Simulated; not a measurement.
# Calculations on Si2H5Cl

## 1. Relaxation

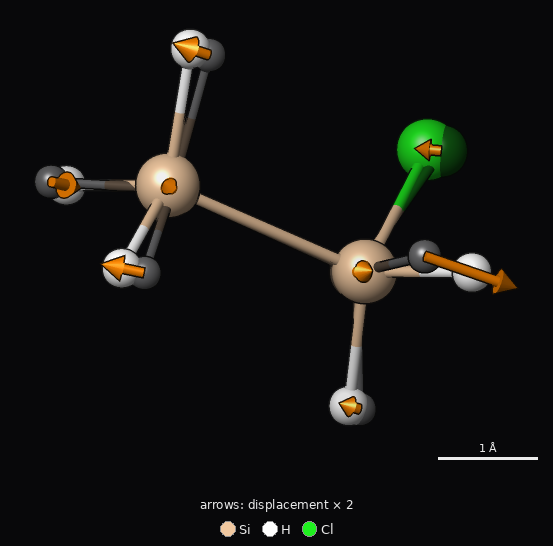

A relaxation of Si$_{2}$H$_{5}$Cl. The starting structure is drawn faded, the final one solid; orange arrows show the displacements, 2 times their true length. The two geometries are superimposed by the best rigid fit.

Style: ball-and-stick. Shown at a tilt.

The run was meant to prepare an end point of a later path (reaction) calculation, from a guessed geometry; whether the relaxed structure still is that end point isn't judged here.

These are results of an electronic-structure code, RKS B3LYP-D4/def2-SVPD, not measurements. Set-up: no spin polarisation; force threshold 0.03 eV/Å; at most 50 steps.

Which element moves most?

Hydrogen: up to 0.53 Å, against 0.14 Å for chlorine.

Describe the change and its energy.

An H atom moves most after the best rigid fit: 0.53 Å. Largest moves by element: H 0.53 Å, Cl 0.14 Å, Si 0.14 Å. Near-neighbour distances that change, for instance: Si–Si 2.242 → 2.350 Å, H–Si 1.464 → 1.488 Å, Cl–Si 2.094 → 2.109 Å. Bond angles that change, for instance: Si–Si–H 90.5° → 112.5°, Si–Si–H 119.5° → 109.5°, Si–Si–H 120.3° → 112.5°. After 5 geometry steps the energy has fallen by 6.07 kcal/mol. The largest force component goes from 1.4 to 0.0079 eV/Å.

## 2. Relaxation

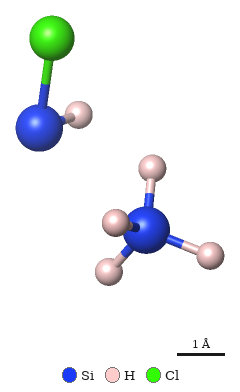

Starting structure of Si2H5Cl. A ball-and-stick model, seen from a free direction.

The run was meant to prepare an end point of a later path (reaction) calculation, from a guessed geometry; whether the relaxed structure still is that end point isn't judged here.

Theory: RKS B3LYP-D4/def2-SVPD.

The input:
```yaml
crystal:
  periodic: [false, false, false]
  atoms:
    - { symbol: Si, position_ang: [-1.133437, 0.324478, 0.059441] }
    - { symbol: Si, position_ang: [1.55118, -0.099508, 2.139401] }
    - { symbol: H, position_ang: [0.518871, -0.921333, 2.823765] }
    - { symbol: H, position_ang: [2.90999, -0.606305, 2.480172] }
    - { symbol: H, position_ang: [1.421228, 1.327124, 2.531814] }
    - { symbol: H, position_ang: [1.387785, -0.226187, 0.679339] }
    - { symbol: Cl, position_ang: [-0.635832, 1.686782, -1.497815] }
    - { symbol: H, position_ang: [-0.813086, -0.93835, -0.745318] }
basis:
  gaussian: { orbitals: def2-SVPD }
hamiltonian:
  xc: b3lyp
  dispersion: d4
relax:
  f_tol: 0.03
  max_steps: 50
```

Command:
```bash
dft run input.yaml --threads 4 --pin off --max-ram 5120MiB --backend cpu --events-out ev --progress --plain --runs-dir out
```

Question: Where does the relaxation end?

Answer: After 13 accepted moves (16 points after the start) the energy has fallen by 0.091 eV. The largest force component goes from 0.48 to 0.026 eV/Å. The line search rejected the trial steps at points 9, 10, 13 of the run, counted from 0. The forces were under the threshold at step 11 (counted from 0), but the run went on from there. The largest move after the best rigid fit is that of H6, 0.68 Å. By element the largest moves are H 0.68 Å, Cl 0.67 Å, Si 0.18 Å. Near-neighbour distances that change, for instance: Si1–H6 2.654 → 2.021 Å, Si1–Si2 3.422 → 3.165 Å, Si2–H6 1.475 → 1.518 Å, Si1–Cl7 2.128 → 2.153 Å. Bond angles that change, for instance: H3–Si2–H6 109.4° → 107.2°, H4–Si2–H6 107.4° → 105.2°. The run took 21 s on 4 threads of Arm Neoverse V2 (shared host), peak memory 0.26 GiB.

Step by step:

```json
{"step": "0", "E − E(0), eV": "0.0000", "largest force component, eV/Å": "0.4842", "note": ""}
{"step": "1", "E − E(0), eV": "-0.0320", "largest force component, eV/Å": "0.4177", "note": ""}
{"step": "2", "E − E(0), eV": "-0.0504", "largest force component, eV/Å": "0.3468", "note": ""}
{"step": "3", "E − E(0), eV": "-0.0672", "largest force component, eV/Å": "0.1360", "note": ""}
{"step": "4", "E − E(0), eV": "-0.0712", "largest force component, eV/Å": "0.0646", "note": ""}
{"step": "5", "E − E(0), eV": "-0.0780", "largest force component, eV/Å": "0.0537", "note": ""}
{"step": "6", "E − E(0), eV": "-0.0814", "largest force component, eV/Å": "0.0813", "note": ""}
{"step": "7", "E − E(0), eV": "-0.0831", "largest force component, eV/Å": "0.0453", "note": ""}
{"step": "8", "E − E(0), eV": "-0.0862", "largest force component, eV/Å": "0.0663", "note": ""}
{"step": "9", "E − E(0), eV": "-0.0845", "largest force component, eV/Å": "0.1953", "note": "rejected"}
{"step": "10", "E − E(0), eV": "-0.0828", "largest force component, eV/Å": "0.1969", "note": "rejected"}
{"step": "11", "E − E(0), eV": "-0.0879", "largest force component, eV/Å": "0.0188", "note": ""}
{"step": "12", "E − E(0), eV": "-0.0895", "largest force component, eV/Å": "0.0582", "note": ""}
{"step": "13", "E − E(0), eV": "-0.0894", "largest force component, eV/Å": "0.1138", "note": "rejected"}
{"step": "14", "E − E(0), eV": "-0.0904", "largest force component, eV/Å": "0.0335", "note": ""}
{"step": "15", "E − E(0), eV": "-0.0909", "largest force component, eV/Å": "0.0357", "note": ""}
{"step": "16", "E − E(0), eV": "-0.0911", "largest force component, eV/Å": "0.0262", "note": ""}
```

Final geometry:

```xyz
8

Si   -1.0240    0.1784    0.0812
Si    1.3984   -0.0708    2.1028
H     0.7335   -0.8600    3.1692
H     2.8329   -0.4393    1.9655
H     1.2254    1.3868    2.2995
H     0.7573   -0.4673    0.7850
Cl   -0.1257    1.7641   -1.0650
H    -0.5911   -0.9452   -0.8675
```

After the run, drawn alike:

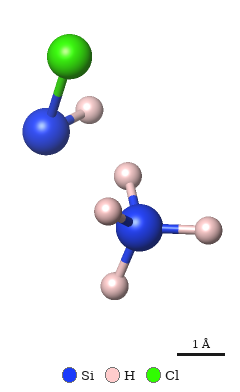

Limits of the set-up: the start holds two separate molecules, 2.7 Å apart at their closest, whose relative position is a soft coordinate.

## 3. Path

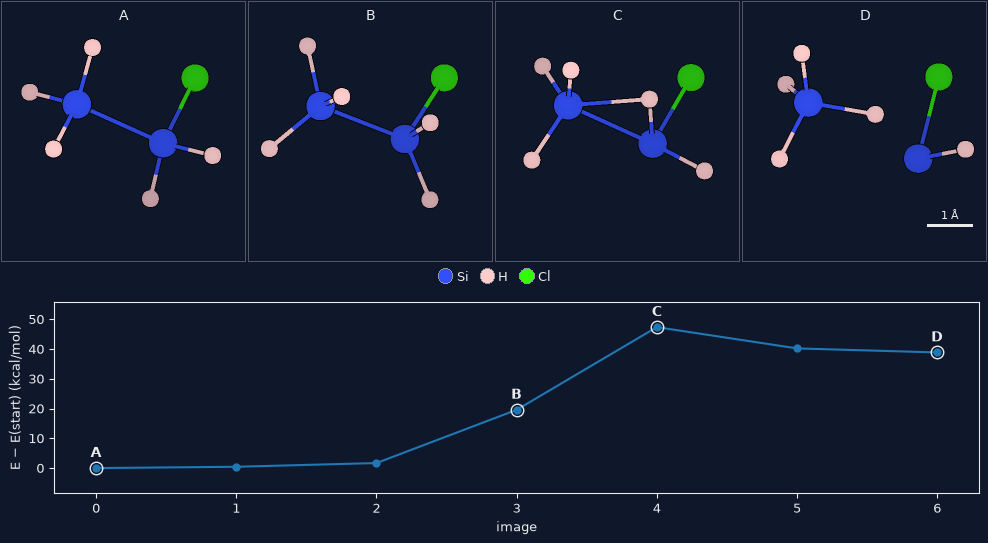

A nudged-elastic-band calculation for Si2H5Cl. Images are numbered from 0 (start) to 6 (end). Frames A to D are images 0, 3, 4, 6. A ball-and-stick model, seen at a tilt.

Computed with RKS B3LYP-D4/def2-SVPD. Set-up: 5 movable images; climbing image; force threshold 0.05 eV/Å; iteration limit 60; starting path through a guess of the saddle point.

> What happens along the path, and what is the barrier?

Forward barrier 47.4 kcal/mol, backward barrier 8.5 kcal/mol, with image 4 at the top; the reaction energy is +38.9 kcal/mol. Breaking: H–Si (1.49 → 2.02 Å), Si–Si (2.35 → 3.17 Å). Forming: H–Si (3.23 → 1.52 Å). The band converged in 9 iterations. The largest component of the band force went from 6.3 to 0.039 eV/Å. The climbing image converged on the top of the path. Its vibrational analysis gives 2 imaginary modes over 30i cm⁻¹, so it isn't confirmed as a transition state.

The run took 59 s on 4 threads of Arm Neoverse V2, on a shared host, peak memory 0.26 GiB.
